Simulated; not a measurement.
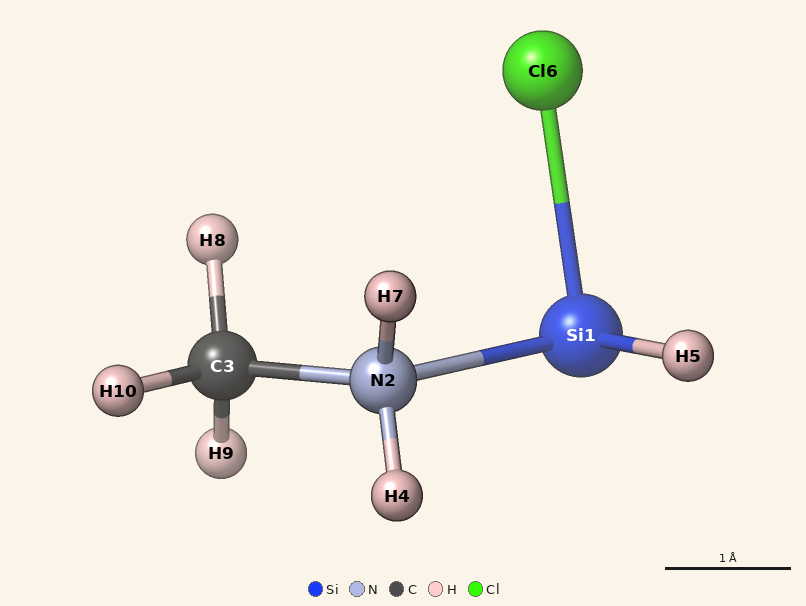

Orthographic view. Atoms fade into the background with distance from the viewer. The geometry was computed by an optimisation with PBE0-D4/def2-TZVP.

Give the geometry as a Z-matrix, atoms in numerical order, with these reference atoms: 2 to 1; 3 to 2, 1; 4 to 2, 3, 1; 5 to 1, 2, 4; 6 to 1, 5, 2; 7 to 2, 4, 3; 8 to 3, 2, 4; 9 to 3, 8, 2; 10 to 3, 8, 9.

```
Si 
N    1   2.012
C    2   1.470   1   113.7
H    2   1.016   3   110.8   1  -122.0
H    1   1.529   2    86.7   4   -60.5
Cl   1   2.162   5    95.4   2    89.6
H    2   1.017   4   107.4   3   120.8
H    3   1.089   2   108.1   4   178.8
H    3   1.090   8   108.6   2  -117.7
H    3   1.091   8   109.7   9  -120.3
```

Timing: the PBE0-D4/def2-TZVP run behind this (10 atoms in its input) took 15 s on 4 threads of AMD EPYC 9R45. The host was shared, and the program was a development build.
